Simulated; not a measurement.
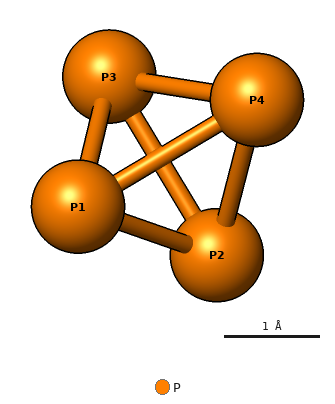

Fig. 1: The structure (ball-and-stick view, seen at a tilt; atoms are numbered from 1 in the order of the input).

## Frequency calculation of P4

System: P4, SMILES p12p3p1p23.
Method: MP2/6-31G*, RHF.

The geometry was optimised with MP2/6-31G*. Figures and captions count atoms from 1; the log counts them from 0 in places.

## Input file
```yaml
crystal:
  periodic: [false, false, false]
  atoms:
    - symbol: P
      position_ang: [-0.729456, -0.100640, 1.126629]
    - symbol: P
      position_ang: [1.303197, 0.110516, 0.317726]
    - symbol: P
      position_ang: [-0.186183, -1.098762, -0.754645]
    - symbol: P
      position_ang: [-0.387558, 1.088886, -0.689610]
basis:
  gaussian:
    orbitals: "6-31G*"
correlation:
  method: mp2
phonons:
  temperatures: {t_min: 298.15, t_max: 298.15, t_step: 1}
```

Command:
```bash
dft run molecule.yaml --threads 1 --pin off --max-ram 3480MiB --events-out events.jsonl --progress --plain --runs-dir runs
```

## The program's output
```
Functional definition: HF
  name "HF"
  exchange = exact_x
  correlation = 0
these checks for a lower state are left out or cut short: cluster_reference
694 factors; integrals over basis functions are off by at most 1.0e-4 eV
mean field evaluation 1: about -37085.5499 eV, gradient 1.1e1 eV
mean field evaluation 2: about -37085.6707 eV, gradient 1.1e1 eV
mean field evaluation 4: about -37086.3385 eV, gradient 1.8e0 eV
mean field evaluation 8: about -37086.3730 eV, gradient 7.6e-2 eV
mean field -37086.37306487 eV, -1362.8990720873 hartree, gradient 4.1e-6 eV, S^2 0.000000; 0 other end points of the search recorded, 0 dependent functions left out
20 core orbitals not correlated: weight in the atoms' cores, before any rotation towards them, 1.000 or more for the frozen orbitals, at most 0.000 for the correlated occupied ones
reference -37086.37306487 eV, -1362.8990720873 hartree; 10, 10 occupied and 46, 46 virtual orbitals, 694 factors
second order -11.85965368 eV of doubles, -0.00000000 eV of singles
the calculation of the forces begins
these checks for a lower state are left out or cut short: starts, cluster_reference, orbital_swaps, neighbouring_geometries, increment
694 factors; integrals over basis functions are off by at most 1.0e-4 eV
mean field evaluation 16: about -37086.2362 eV, gradient 3.4e-1 eV
mean field -37086.37406349 eV, -1362.8991087861 hartree, gradient 2.7e-6 eV, S^2 0.000000; 0 other end points of the search recorded, 0 dependent functions left out
20 core orbitals not correlated: weight in the atoms' cores, before any rotation towards them, 1.000 or more for the frozen orbitals, at most 0.000 for the correlated occupied ones
reference -37086.37406349 eV, -1362.8991087861 hartree; 10, 10 occupied and 46, 46 virtual orbitals, 694 factors
second order -11.85861794 eV of doubles, -0.00000000 eV of singles
the calculation of the forces begins
these checks for a lower state are left out or cut short: starts, cluster_reference, orbital_swaps, neighbouring_geometries, increment
694 factors; integrals over basis functions are off by at most 1.0e-4 eV
mean field -37086.37198147 eV, -1362.8990322731 hartree, gradient 2.6e-6 eV, S^2 0.000000; 0 other end points of the search recorded, 0 dependent functions left out
20 core orbitals not correlated: weight in the atoms' cores, before any rotation towards them, 1.000 or more for the frozen orbitals, at most 0.000 for the correlated occupied ones
reference -37086.37198147 eV, -1362.8990322731 hartree; 10, 10 occupied and 46, 46 virtual orbitals, 694 factors
second order -11.86069804 eV of doubles, -0.00000000 eV of singles
the calculation of the forces begins
mean field evaluation 32: about -37086.2342 eV, gradient 3.5e-1 eV
these checks for a lower state are left out or cut short: starts, cluster_reference, orbital_swaps, neighbouring_geometries, increment
694 factors; integrals over basis functions are off by at most 1.0e-4 eV
mean field -37086.37189166 eV, -1362.8990289727 hartree, gradient 2.6e-6 eV, S^2 0.000000; 0 other end points of the search recorded, 0 dependent functions left out
20 core orbitals not correlated: weight in the atoms' cores, before any rotation towards them, 1.000 or more for the frozen orbitals, at most 0.000 for the correlated occupied ones
reference -37086.37189166 eV, -1362.8990289727 hartree; 10, 10 occupied and 46, 46 virtual orbitals, 694 factors
second order -11.86078497 eV of doubles, -0.00000000 eV of singles
the calculation of the forces begins
these checks for a lower state are left out or cut short: starts, cluster_reference, orbital_swaps, neighbouring_geometries, increment
694 factors; integrals over basis functions are off by at most 1.0e-4 eV
mean field -37086.37414739 eV, -1362.8991118693 hartree, gradient 2.7e-6 eV, S^2 0.000000; 0 other end points of the search recorded, 0 dependent functions left out
20 core orbitals not correlated: weight in the atoms' cores, before any rotation towards them, 1.000 or more for the frozen orbitals, at most 0.000 for the correlated occupied ones
reference -37086.37414739 eV, -1362.8991118693 hartree; 10, 10 occupied and 46, 46 virtual orbitals, 694 factors
second order -11.85853133 eV of doubles, -0.00000000 eV of singles
the calculation of the forces begins
these checks for a lower state are left out or cut short: starts, cluster_reference, orbital_swaps, neighbouring_geometries, increment
694 factors; integrals over basis functions are off by at most 1.0e-4 eV
mean field -37086.37411056 eV, -1362.8991105158 hartree, gradient 2.1e-6 eV, S^2 0.000000; 0 other end points of the search recorded, 0 dependent functions left out
20 core orbitals not correlated: weight in the atoms' cores, before any rotation towards them, 1.000 or more for the frozen orbitals, at most 0.000 for the correlated occupied ones
reference -37086.37411056 eV, -1362.8991105158 hartree; 10, 10 occupied and 46, 46 virtual orbitals, 694 factors
second order -11.85856937 eV of doubles, -0.00000000 eV of singles
the calculation of the forces begins
these checks for a lower state are left out or cut short: starts, cluster_reference, orbital_swaps, neighbouring_geometries, increment
694 factors; integrals over basis functions are off by at most 1.0e-4 eV
mean field evaluation 64: about -37086.3719 eV, gradient 2.1e-6 eV
mean field -37086.37193116 eV, -1362.8990304243 hartree, gradient 2.1e-6 eV, S^2 0.000000; 0 other end points of the search recorded, 0 dependent functions left out
20 core orbitals not correlated: weight in the atoms' cores, before any rotation towards them, 1.000 or more for the frozen orbitals, at most 0.000 for the correlated occupied ones
reference -37086.37193116 eV, -1362.8990304243 hartree; 10, 10 occupied and 46, 46 virtual orbitals, 694 factors
second order -11.86074679 eV of doubles, -0.00000000 eV of singles
the calculation of the forces begins
these checks for a lower state are left out or cut short: starts, cluster_reference, orbital_swaps, neighbouring_geometries, increment
694 factors; integrals over basis functions are off by at most 1.0e-4 eV
mean field -37086.37191576 eV, -1362.8990298584 hartree, gradient 2.1e-6 eV, S^2 0.000000; 0 other end points of the search recorded, 0 dependent functions left out
20 core orbitals not correlated: weight in the atoms' cores, before any rotation towards them, 1.000 or more for the frozen orbitals, at most 0.000 for the correlated occupied ones
reference -37086.37191576 eV, -1362.8990298584 hartree; 10, 10 occupied and 46, 46 virtual orbitals, 694 factors
second order -11.86076170 eV of doubles, -0.00000000 eV of singles
the calculation of the forces begins
these checks for a lower state are left out or cut short: starts, cluster_reference, orbital_swaps, neighbouring_geometries, increment
694 factors; integrals over basis functions are off by at most 1.0e-4 eV
mean field -37086.37412493 eV, -1362.8991110441 hartree, gradient 2.1e-6 eV, S^2 0.000000; 0 other end points of the search recorded, 0 dependent functions left out
20 core orbitals not correlated: weight in the atoms' cores, before any rotation towards them, 1.000 or more for the frozen orbitals, at most 0.000 for the correlated occupied ones
reference -37086.37412493 eV, -1362.8991110441 hartree; 10, 10 occupied and 46, 46 virtual orbitals, 694 factors
second order -11.85855452 eV of doubles, -0.00000000 eV of singles
the calculation of the forces begins
Total energy: -37098.23271854 eV, -1363.3349063211 hartree
Atom 0 at    -0.729456    -0.100640     1.126629 Å, force     0.000412     0.000057    -0.000629 eV/Å
Atom 1 at     1.303197     0.110516     0.317726 Å, force    -0.000731    -0.000062    -0.000174 eV/Å
Atom 2 at    -0.186183    -1.098762    -0.754645 Å, force     0.000104     0.000607     0.000420 eV/Å
Atom 3 at    -0.387558     1.088886    -0.689610 Å, force     0.000215    -0.000601     0.000384 eV/Å
Dipole moment:    -0.000000    -0.000000    -0.000000 e Å
Vibrations: 365.29 365.29 474.92 474.92 474.92 633.03 cm⁻¹, zero-point energy 0.172857 eV
Checks for a lower state left out: cluster_reference
```

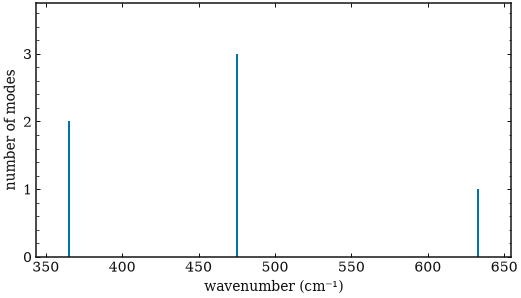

Fig. 2: Harmonic vibrational wavenumbers from the force constants; neighbouring modes closer than 3 cm⁻¹ are counted in one stick. 6 modes from 365 to 633 cm⁻¹, none imaginary.

## Results in brief

- outcome: converged
- total energy: −1363.334906 hartree
- SCF energy: −1362.899072 hartree
- MP2 energy: −1363.334906 hartree
- correlation energy: −0.435834 hartree
- basis functions: 76
- largest force: 0.001 eV/Å
- SCF solution under orbital rotations: stable
- zero-point energy: 0.006352 hartree
- wavenumbers, lowest and highest: 365 and 633 cm⁻¹
- hardware: 1 thread of Arm Neoverse N1, 80 GiB of memory available, shared host
- wall time: 32 s
- peak memory: 0.15 GiB
